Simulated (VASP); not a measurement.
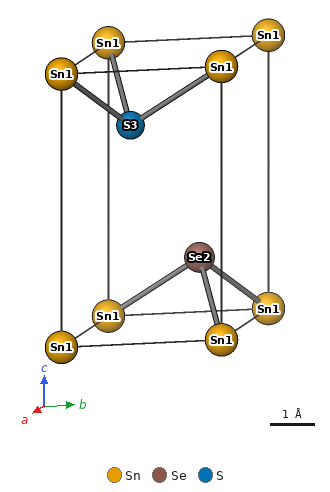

The input geometry (ball-and-stick view of the cell of the calculation, seen slightly off an axis; atoms are numbered from 1 in the order of the input). Near neighbours in the crystal (not all of them lie inside the picture): Sn has 3 S at 2.63 Å and 3 Se at 2.63 Å; Se has 3 Sn at 2.63 Å; S has 3 Sn at 2.63 Å.

Run report: SnSeS, geometry relaxation (part 1 of 4)

The run: geometry relaxation of SnSeS (P3m1, 3 atoms in the cell). Method and program: Kohn-Sham DFT of a periodic cell, PBE with D3(BJ), VASP PAW PBE potentials, recommended, no spin polarisation (VASP 6.6.1).

INCAR:
```
SYSTEM = SnSeS
PREC = Accurate
ENCUT = 200
EDIFF = 1E-7
ISMEAR = 0
SIGMA = 0.02
LREAL = .FALSE.
LASPH = .TRUE.
NELM = 60
ALGO = Normal
ISIF = 3
LWAVE = .FALSE.
LCHARG = .FALSE.
GGA = PE
IVDW = 12
IBRION = 2
NSW = 60
EDIFFG = -0.005
```

KPOINTS:
```
Automatic mesh
0
G
  10 10 5
  0 0 0
```

POSCAR:
```
SnSeS
1.0
    3.7554379800      0.0000000000      0.0000000000
   -1.8777189900      3.2523046900      0.0000000000
    0.0000000000      0.0000000000      6.3663707400
Sn Se S
1 1 1
Direct
    0.0000000000      0.0000000000      0.0000000000
    0.3333333300      0.6666666700      0.2346534700
    0.6666666700      0.3333333300      0.7653465300
```

Machine: 1 thread of Intel Xeon (Granite Rapids), 64 GiB of memory available, shared host.

Run as:
```bash
cat potpaw_PBE.64/Sn_d/POTCAR potpaw_PBE.64/Se/POTCAR potpaw_PBE.64/S/POTCAR > POTCAR
mpirun -np 1 vasp_std > vasp.out
```

OSZICAR:
```
N       E                     dE             d eps       ncg     rms          rms(c)
DAV:   1     0.123738945039E+03    0.12374E+03   -0.80549E+03  2015   0.857E+02
DAV:   2    -0.411784032128E+01   -0.12786E+03   -0.12550E+03  2430   0.246E+02
DAV:   3    -0.125633220248E+02   -0.84455E+01   -0.83888E+01  2345   0.708E+01
DAV:   4    -0.126836684414E+02   -0.12035E+00   -0.12030E+00  2640   0.892E+00
DAV:   5    -0.126853915486E+02   -0.17231E-02   -0.17230E-02  2566   0.932E-01    0.869E+00
DAV:   6    -0.122860512697E+02    0.39934E+00   -0.10805E+00  2902   0.993E+00    0.594E+00
DAV:   7    -0.122677188498E+02    0.18332E-01   -0.27035E-01  2528   0.377E+00    0.187E+00
DAV:   8    -0.122661370654E+02    0.15818E-02   -0.25802E-02  2476   0.142E+00    0.375E-01
DAV:   9    -0.122663061314E+02   -0.16907E-03   -0.30721E-03  2438   0.355E-01    0.135E-01
DAV:  10    -0.122663783966E+02   -0.72265E-04   -0.51479E-04  2598   0.119E-01    0.661E-02
DAV:  11    -0.122664298852E+02   -0.51489E-04   -0.77317E-05  2349   0.516E-02    0.278E-02
DAV:  12    -0.122664374482E+02   -0.75631E-05   -0.13126E-05  2644   0.237E-02    0.107E-02
DAV:  13    -0.122664407593E+02   -0.33110E-05   -0.47141E-06  2173   0.154E-02    0.365E-03
DAV:  14    -0.122664409996E+02   -0.24031E-06   -0.19990E-07  2408   0.301E-03    0.114E-03
DAV:  15    -0.122664410455E+02   -0.45950E-07   -0.11721E-07  1678   0.225E-03
   1 F= -.13224659E+02 E0= -.13224659E+02  d E =-.132247E+02
       N       E                     dE             d eps       ncg     rms          rms(c)
DAV:   1    -0.168014254033E+02   -0.45350E+01   -0.11882E+02  2504   0.128E+02    0.156E+01
DAV:   2    -0.130125693006E+02    0.37889E+01   -0.12642E+01  2654   0.630E+01    0.578E+00
DAV:   3    -0.120546341237E+02    0.95794E+00   -0.25515E+00  2542   0.235E+01    0.235E+00
DAV:   4    -0.120046909287E+02    0.49943E-01   -0.25213E-01  3028   0.443E+00    0.135E+00
DAV:   5    -0.119988666389E+02    0.58243E-02   -0.15500E-02  2666   0.123E+00    0.366E-01
DAV:   6    -0.119985306281E+02    0.33601E-03   -0.26240E-03  2675   0.449E-01    0.174E-01
DAV:   7    -0.119985572784E+02   -0.26650E-04   -0.52049E-04  2230   0.169E-01    0.639E-02
DAV:   8    -0.119985563092E+02    0.96920E-06   -0.64258E-05  2657   0.591E-02    0.185E-02
DAV:   9    -0.119985568351E+02   -0.52588E-06   -0.15612E-05  2099   0.254E-02    0.599E-03
DAV:  10    -0.119985573702E+02   -0.53504E-06   -0.87840E-07  2455   0.707E-03    0.236E-03
DAV:  11    -0.119985574884E+02   -0.11824E-06   -0.39127E-07  1867   0.365E-03    0.127E-03
DAV:  12    -0.119985575576E+02   -0.69230E-07   -0.46800E-08  1863   0.173E-03
   2 F= -.13147116E+02 E0= -.13147116E+02  d E =0.775432E-01
       N       E                     dE             d eps       ncg     rms          rms(c)
DAV:   1    -0.137308565225E+02   -0.17323E+01   -0.47214E+01  2523   0.109E+02    0.701E+00
DAV:   2    -0.127113681324E+02    0.10195E+01   -0.32360E+00  2571   0.222E+01    0.339E+00
DAV:   3    -0.123633927092E+02    0.34798E+00   -0.10905E+00  2507   0.137E+01    0.959E-01
DAV:   4    -0.123602706339E+02    0.31221E-02   -0.67460E-02  2251   0.196E+00    0.638E-01
DAV:   5    -0.123558943307E+02    0.43763E-02   -0.69200E-03  2956   0.807E-01    0.160E-01
DAV:   6    -0.123557276113E+02    0.16672E-03   -0.71575E-04  2474   0.211E-01    0.798E-02
DAV:   7    -0.123556897591E+02    0.37852E-04   -0.11810E-04  2303   0.782E-02    0.313E-02
DAV:   8    -0.123556893124E+02    0.44667E-06   -0.22449E-05  2786   0.384E-02    0.911E-03
DAV:   9    -0.123556921515E+02   -0.28391E-05   -0.46302E-06  2264   0.159E-02    0.317E-03
DAV:  10    -0.123556931989E+02   -0.10474E-05   -0.65502E-07  2278   0.460E-03    0.135E-03
DAV:  11    -0.123556933049E+02   -0.10592E-06   -0.12793E-07  1886   0.207E-03    0.591E-04
DAV:  12    -0.123556933268E+02   -0.21922E-07   -0.22309E-08  1428   0.104E-03
   3 F= -.13393810E+02 E0= -.13393810E+02  d E =-.169151E+00
       N       E                     dE             d eps       ncg     rms          rms(c)
DAV:   1    -0.124260195758E+02   -0.70326E-01   -0.20897E+01  2026   0.299E+01    0.142E+00
DAV:   2    -0.124725792132E+02   -0.46560E-01   -0.76345E-01  2755   0.680E+00    0.713E-01
DAV:   3    -0.124669595028E+02    0.56197E-02   -0.28276E-02  2459   0.176E+00    0.446E-01
DAV:   4    -0.124655917060E+02    0.13678E-02   -0.39105E-03  2795   0.649E-01    0.248E-01
DAV:   5    -0.124651407719E+02    0.45093E-03   -0.13130E-03  2672   0.435E-01    0.677E-02
DAV:   6    -0.124651515317E+02   -0.10760E-04   -0.21056E-04  2732   0.108E-01    0.422E-02
DAV:   7    -0.124651552023E+02   -0.36705E-05   -0.26549E-05  2197   0.480E-02    0.132E-02
DAV:   8    -0.124651553927E+02   -0.19044E-06   -0.29880E-06  2610   0.151E-02    0.389E-03
DAV:   9    -0.124651554956E+02   -0.10290E-06   -0.29511E-07  2143   0.577E-03    0.233E-03
DAV:  10    -0.124651554894E+02    0.61559E-08   -0.61640E-08  1161   0.175E-03
   4 F= -.13516043E+02 E0= -.13516043E+02  d E =-.122233E+00
       N       E                     dE             d eps       ncg     rms          rms(c)
DAV:   1    -0.124643909867E+02    0.76451E-03   -0.81765E-01  2025   0.598E+00    0.281E-01
DAV:   2    -0.124660916282E+02   -0.17006E-02   -0.28519E-02  2780   0.129E+00    0.117E-01
DAV:   3    -0.124658748480E+02    0.21678E-03   -0.10978E-03  2433   0.319E-01    0.766E-02
DAV:   4    -0.124658187852E+02    0.56063E-04   -0.17044E-04  2823   0.144E-01    0.343E-02
DAV:   5    -0.124658091847E+02    0.96005E-05   -0.26107E-05  2646   0.527E-02    0.131E-02
DAV:   6    -0.124658088759E+02    0.30885E-06   -0.64811E-06  2778   0.205E-02    0.538E-03
DAV:   7    -0.124658091653E+02   -0.28937E-06   -0.11420E-06  2231   0.107E-02    0.160E-03
DAV:   8    -0.124658091113E+02    0.53990E-07   -0.91922E-08  1087   0.332E-03
   5 F= -.13519256E+02 E0= -.13519256E+02  d E =-.125445E+00
       N       E                     dE             d eps       ncg     rms          rms(c)
DAV:   1    -0.126069107233E+02   -0.14110E+00   -0.12444E+01  1983   0.265E+01    0.237E+00
DAV:   2    -0.125526819870E+02    0.54229E-01   -0.65474E-01  2132   0.727E+00    0.107E+00
DAV:   3    -0.125275058232E+02    0.25176E-01   -0.54635E-02  2564   0.263E+00    0.602E-01
DAV:   4    -0.125231957895E+02    0.43100E-02   -0.13063E-02  2687   0.120E+00    0.302E-01
DAV:   5    -0.125230413263E+02    0.15446E-03   -0.11795E-03  2493   0.342E-01    0.115E-01
DAV:   6    -0.125230431829E+02   -0.18566E-05   -0.14847E-04  2729   0.108E-01    0.210E-02
DAV:   7    -0.125230472514E+02   -0.40686E-05   -0.18850E-05  2547   0.539E-02    0.601E-03
DAV:   8    -0.125230474305E+02   -0.17910E-06   -0.22352E-06  2256   0.992E-03    0.363E-03
DAV:   9    -0.125230475393E+02   -0.10881E-06   -0.29855E-07  2338   0.452E-03    0.117E-03
DAV:  10    -0.125230476814E+02   -0.14205E-06   -0.75179E-08  1606   0.219E-03    0.342E-04
DAV:  11    -0.125230476883E+02   -0.69494E-08   -0.12075E-08  1065   0.862E-04
   6 F= -.13600132E+02 E0= -.13600132E+02  d E =-.808760E-01
       N       E                     dE             d eps       ncg     rms          rms(c)
DAV:   1    -0.127505911610E+02   -0.22754E+00   -0.31771E+01  1988   0.421E+01    0.408E+00
DAV:   2    -0.126008385972E+02    0.14975E+00   -0.17290E+00  2161   0.118E+01    0.175E+00
DAV:   3    -0.125346683676E+02    0.66170E-01   -0.14811E-01  2631   0.434E+00    0.102E+00
DAV:   4    -0.125234329697E+02    0.11235E-01   -0.30184E-02  2600   0.166E+00    0.533E-01
DAV:   5    -0.125226755457E+02    0.75742E-03   -0.22643E-03  2714   0.546E-01    0.195E-01
DAV:   6    -0.125226446513E+02    0.30894E-04   -0.40275E-04  2598   0.214E-01    0.314E-02
DAV:   7    -0.125226518074E+02   -0.71561E-05   -0.55124E-05  2510   0.857E-02    0.862E-03
DAV:   8    -0.125226517233E+02    0.84013E-07   -0.49288E-06  2453   0.148E-02    0.486E-03
DAV:   9    -0.125226518431E+02   -0.11977E-06   -0.41601E-07  2393   0.550E-03    0.193E-03
DAV:  10    -0.125226520545E+02   -0.21139E-06   -0.13762E-07  1743   0.307E-03    0.414E-04
DAV:  11    -0.125226520722E+02   -0.17733E-07   -0.20533E-08  1134   0.115E-03
   7 F= -.13640615E+02 E0= -.13640615E+02  d E =-.121359E+00
       N       E                     dE             d eps       ncg     rms          rms(c)
DAV:   1    -0.125320473981E+02   -0.93953E-02   -0.52480E-01  1988   0.586E+00    0.516E-01
DAV:   2    -0.125300869945E+02    0.19604E-02   -0.28046E-02  2229   0.161E+00    0.243E-01
DAV:   3    -0.125290099098E+02    0.10771E-02   -0.20925E-03  2569   0.541E-01    0.127E-01
DAV:   4    -0.125287219027E+02    0.28801E-03   -0.65450E-04  2560   0.297E-01    0.376E-02
DAV:   5    -0.125287140563E+02    0.78464E-05   -0.77354E-05  2498   0.711E-02    0.171E-02
DAV:   6    -0.125287121155E+02    0.19408E-05   -0.43940E-06  2532   0.181E-02    0.540E-03
DAV:   7    -0.125287117715E+02    0.34397E-06   -0.11737E-06  2480   0.139E-02    0.152E-03
DAV:   8    -0.125287117777E+02   -0.61827E-08   -0.10206E-07  1294   0.272E-03
   8 F= -.13641280E+02 E0= -.13641280E+02  d E =-.122025E+00
       N       E                     dE             d eps       ncg     rms          rms(c)
DAV:   1    -0.126117203179E+02   -0.83009E-01   -0.34631E+00  2404   0.215E+01    0.195E+00
DAV:   2    -0.125334117444E+02    0.78309E-01   -0.26711E-01  2482   0.637E+00    0.988E-01
DAV:   3    -0.125074930103E+02    0.25919E-01   -0.64084E-02  2466   0.337E+00    0.292E-01
DAV:   4    -0.125064824654E+02    0.10105E-02   -0.49757E-03  2586   0.616E-01    0.192E-01
DAV:   5    -0.125063038580E+02    0.17861E-03   -0.50271E-04  2730   0.214E-01    0.580E-02
DAV:   6    -0.125062967677E+02    0.70904E-05   -0.67043E-05  2632   0.770E-02    0.180E-02
DAV:   7    -0.125062991834E+02   -0.24157E-05   -0.71748E-06  2485   0.214E-02    0.670E-03
DAV:   8    -0.125062993990E+02   -0.21565E-06   -0.81588E-07  2364   0.812E-03    0.208E-03
DAV:   9    -0.125062993032E+02    0.95838E-07   -0.11228E-07  1524   0.315E-03
   9 F= -.13644879E+02 E0= -.13644879E+02  d E =-.359806E-02
       N       E                     dE             d eps       ncg     rms          rms(c)
DAV:   1    -0.125352563639E+02   -0.28957E-01   -0.54755E-01  2406   0.891E+00    0.741E-01
DAV:   2    -0.125232408388E+02    0.12016E-01   -0.41844E-02  2461   0.253E+00    0.392E-01
DAV:   3    -0.125191788183E+02    0.40620E-02   -0.10243E-02  2490   0.134E+00    0.111E-01
DAV:   4    -0.125190178140E+02    0.16100E-03   -0.83394E-04  2612   0.235E-01    0.730E-02
DAV:   5    -0.125189756877E+02    0.42126E-04   -0.76882E-05  2615   0.887E-02    0.216E-02
DAV:   6    -0.125189705390E+02    0.51487E-05   -0.13171E-05  2416   0.351E-02    0.658E-03
DAV:   7    -0.125189705889E+02   -0.49899E-07   -0.12483E-06  2513   0.862E-03    0.330E-03
DAV:   8    -0.125189706731E+02   -0.84181E-07   -0.14466E-07  1712   0.318E-03
  10 F= -.13647306E+02 E0= -.13647306E+02  d E =-.602511E-02
       N       E                     dE             d eps       ncg     rms          rms(c)
DAV:   1    -0.125458215240E+02   -0.26851E-01   -0.97481E-01  2447   0.908E+00    0.852E-01
DAV:   2    -0.125328473898E+02    0.12974E-01   -0.51765E-02  2319   0.218E+00    0.427E-01
DAV:   3    -0.125283072958E+02    0.45401E-02   -0.11024E-02  2551   0.121E+00    0.165E-01
DAV:   4    -0.125279524373E+02    0.35486E-03   -0.16166E-03  2621   0.408E-01    0.655E-02
DAV:   5    -0.125279185277E+02    0.33910E-04   -0.15612E-04  2909   0.137E-01    0.243E-02
DAV:   6    -0.125279145274E+02    0.40003E-05   -0.32883E-05  2381   0.566E-02    0.774E-03
DAV:   7    -0.125279146448E+02   -0.11745E-06   -0.17992E-06  2653   0.108E-02    0.285E-03
DAV:   8    -0.125279149113E+02   -0.26652E-06   -0.22451E-07  1665   0.602E-03    0.776E-04
DAV:   9    -0.125279149310E+02   -0.19719E-07   -0.32212E-08  1137   0.151E-03
  11 F= -.13648061E+02 E0= -.13648061E+02  d E =-.754933E-03
       N       E                     dE             d eps       ncg     rms          rms(c)
DAV:   1    -0.125286601854E+02   -0.74527E-03   -0.17595E-01  2582   0.374E+00    0.366E-01
DAV:   2    -0.125261944207E+02    0.24658E-02   -0.82300E-03  2321   0.934E-01    0.182E-01
DAV:   3    -0.125253817380E+02    0.81268E-03   -0.20306E-03  2557   0.530E-01    0.713E-02
DAV:   4    -0.125253215958E+02    0.60142E-04   -0.29689E-04  2766   0.168E-01    0.270E-02
DAV:   5    -0.125253166616E+02    0.49343E-05   -0.26482E-05  2723   0.583E-02    0.102E-02
DAV:   6    -0.125253173477E+02   -0.68614E-06   -0.67793E-06  2356   0.249E-02    0.309E-03
DAV:   7    -0.125253175283E+02   -0.18058E-06   -0.33024E-07  2091   0.462E-03    0.125E-03
DAV:   8    -0.125253174185E+02    0.10976E-06   -0.48602E-08  1161   0.276E-03    0.358E-04
DAV:   9    -0.125253174237E+02   -0.51232E-08   -0.11703E-08  1058   0.118E-03
  12 F= -.13648928E+02 E0= -.13648928E+02  d E =-.162203E-02
       N       E                     dE             d eps       ncg     rms          rms(c)
DAV:   1    -0.125254135801E+02   -0.96162E-04   -0.12758E-04  2336   0.102E-01    0.986E-03
DAV:   2    -0.125254116864E+02    0.18938E-05   -0.71966E-06  2320   0.281E-02    0.496E-03
DAV:   3    -0.125254111944E+02    0.49198E-06   -0.16060E-06  2548   0.151E-02    0.194E-03
DAV:   4    -0.125254110938E+02    0.10059E-06   -0.17592E-07  1086   0.450E-03    0.690E-04
DAV:   5    -0.125254110574E+02    0.36388E-07   -0.79971E-08   994   0.241E-03
  13 F= -.13648927E+02 E0= -.13648927E+02  d E =-.162177E-02
       N       E                     dE             d eps       ncg     rms          rms(c)
DAV:   1    -0.125252010693E+02    0.21002E-03   -0.52067E-03  2043   0.493E-01    0.436E-02
DAV:   2    -0.125251945035E+02    0.65658E-05   -0.24937E-04  2456   0.150E-01    0.192E-02
DAV:   3    -0.125251871426E+02    0.73609E-05   -0.16977E-05  2468   0.438E-02    0.107E-02
DAV:   4    -0.125251857532E+02    0.13894E-05   -0.45295E-06  2701   0.229E-02    0.318E-03
DAV:   5    -0.125251858862E+02   -0.13302E-06   -0.71217E-07  2497   0.709E-03    0.164E-03
DAV:   6    -0.125251859431E+02   -0.56948E-07   -0.51878E-08  1107   0.187E-03
  14 F= -.13648965E+02 E0= -.13648965E+02  d E =-.373519E-04
       N       E                     dE             d eps       ncg     rms          rms(c)
DAV:   1    -0.125247582225E+02    0.42766E-03   -0.17742E-02  2043   0.910E-01    0.800E-02
DAV:   2    -0.125247375942E+02    0.20628E-04   -0.85032E-04  2456   0.275E-01    0.355E-02
DAV:   3    -0.125247125204E+02    0.25074E-04   -0.57888E-05  2468   0.808E-02    0.198E-02
DAV:   4    -0.125247072115E+02    0.53088E-05   -0.15394E-05  2685   0.421E-02    0.590E-03
DAV:   5    -0.125247073937E+02   -0.18218E-06   -0.24539E-06  2766   0.131E-02    0.303E-03
DAV:   6    -0.125247074981E+02   -0.10440E-06   -0.17677E-07  1404   0.341E-03    0.820E-04
DAV:   7    -0.125247075235E+02   -0.25348E-07   -0.23689E-08  1063   0.143E-03
  15 F= -.13648972E+02 E0= -.13648972E+02  d E =-.444226E-04
       N       E                     dE             d eps       ncg     rms          rms(c)
DAV:   1    -0.125249181732E+02   -0.21068E-03   -0.28954E-03  2034   0.369E-01    0.326E-02
DAV:   2    -0.125249161082E+02    0.20650E-05   -0.13933E-04  2450   0.112E-01    0.143E-02
DAV:   3    -0.125249120368E+02    0.40713E-05   -0.94474E-06  2482   0.327E-02    0.797E-03
DAV:   4    -0.125249107705E+02    0.12664E-05   -0.24777E-06  2689   0.172E-02    0.234E-03
DAV:   5    -0.125249106204E+02    0.15012E-06   -0.40220E-07  1932   0.535E-03    0.120E-03
DAV:   6    -0.125249105763E+02    0.44043E-07   -0.35277E-08  1054   0.160E-03
  16 F= -.13648979E+02 E0= -.13648979E+02  d E =-.512710E-04
       N       E                     dE             d eps       ncg     rms          rms(c)
DAV:   1    -0.125238736958E+02    0.10369E-02   -0.61349E-03  2429   0.979E-01    0.733E-02
DAV:   2    -0.125237456013E+02    0.12809E-03   -0.34059E-04  2558   0.244E-01    0.383E-02
DAV:   3    -0.125237052894E+02    0.40312E-04   -0.10830E-04  2520   0.144E-01    0.104E-02
DAV:   4    -0.125237055164E+02   -0.22702E-06   -0.64816E-06  2357   0.191E-02    0.724E-03
DAV:   5    -0.125237059729E+02   -0.45647E-06   -0.60436E-07  2502   0.826E-03    0.182E-03
DAV:   6    -0.125237062261E+02   -0.25319E-06   -0.90651E-08  1141   0.370E-03    0.551E-04
DAV:   7    -0.125237062519E+02   -0.25805E-07   -0.16387E-08  1025   0.140E-03
  17 F= -.13648999E+02 E0= -.13648999E+02  d E =-.204731E-04
       N       E                     dE             d eps       ncg     rms          rms(c)
DAV:   1    -0.125236279400E+02    0.78286E-04   -0.26019E-05  2435   0.641E-02    0.477E-03
DAV:   2    -0.125236273382E+02    0.60180E-06   -0.14557E-06  2579   0.160E-02    0.248E-03
DAV:   3    -0.125236271485E+02    0.18966E-06   -0.46397E-07  1928   0.949E-03    0.671E-04
DAV:   4    -0.125236272111E+02   -0.62586E-07   -0.29419E-08  1004   0.135E-03
  18 F= -.13648999E+02 E0= -.13648999E+02  d E =-.205266E-04
       N       E                     dE             d eps       ncg     rms          rms(c)
DAV:   1    -0.125236248144E+02    0.23342E-05   -0.22788E-03  2013   0.307E-01    0.154E-02
DAV:   2    -0.125236300865E+02   -0.52721E-05   -0.84620E-05  2704   0.740E-02    0.736E-03
DAV:   3    -0.125236294856E+02    0.60088E-06   -0.28898E-06  2438   0.129E-02    0.389E-03
DAV:   4    -0.125236293207E+02    0.16485E-06   -0.34613E-07  2611   0.538E-03    0.181E-03
DAV:   5    -0.125236292087E+02    0.11201E-06   -0.10239E-07  1547   0.441E-03    0.392E-04
DAV:   6    -0.125236291877E+02    0.21060E-07   -0.45505E-08  1053   0.214E-03
  19 F= -.13649007E+02 E0= -.13649007E+02  d E =-.748636E-05
```

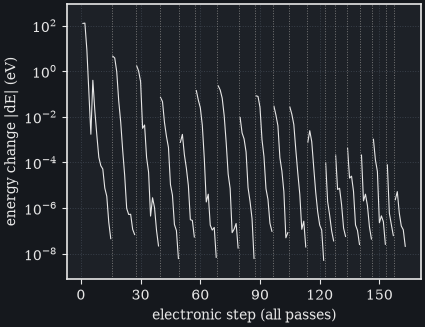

Convergence of the self-consistent field: energy change |dE| against the electronic step. Each stretch between dotted lines is the SCF of one geometry step of a relaxation. The 19 ionic steps take 4 to 15 electronic steps each. The density is held fixed in the first few steps, and dE rises again when its update begins.

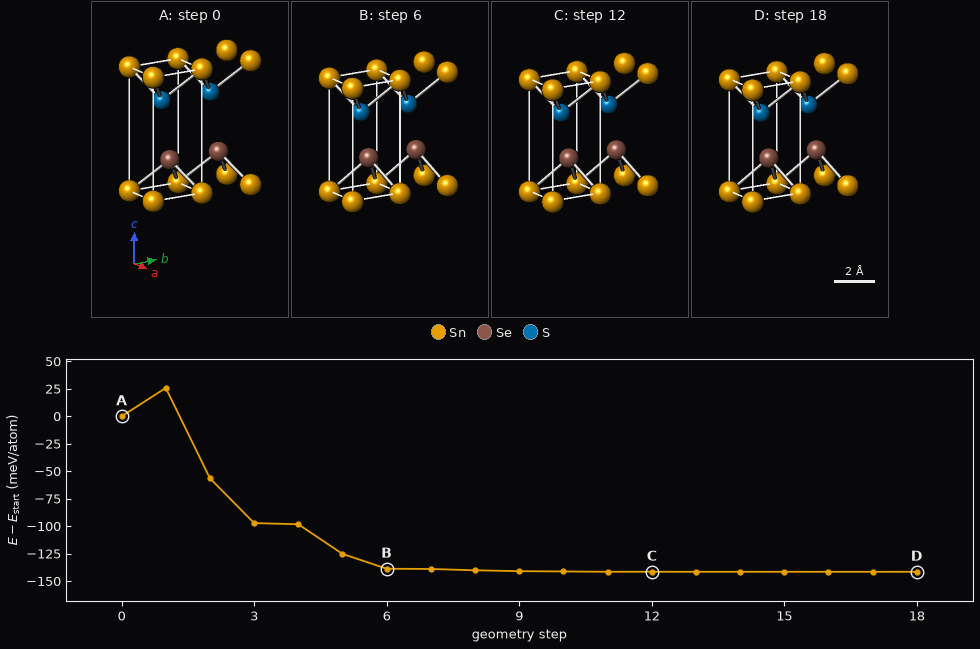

Frames of the relaxation (ball-and-stick view of the cell of the calculation, repeated 1 × 2 × 1, seen slightly off an axis) above the curves, on which the letters mark them (steps are counted from 0).

The PBE+D3(BJ) cell relaxation behind this (3 atoms in its input) took 1.9 min of wall time on one MPI rank of Intel Xeon 6975P-C (Granite Rapids). The machine was shared with other jobs.
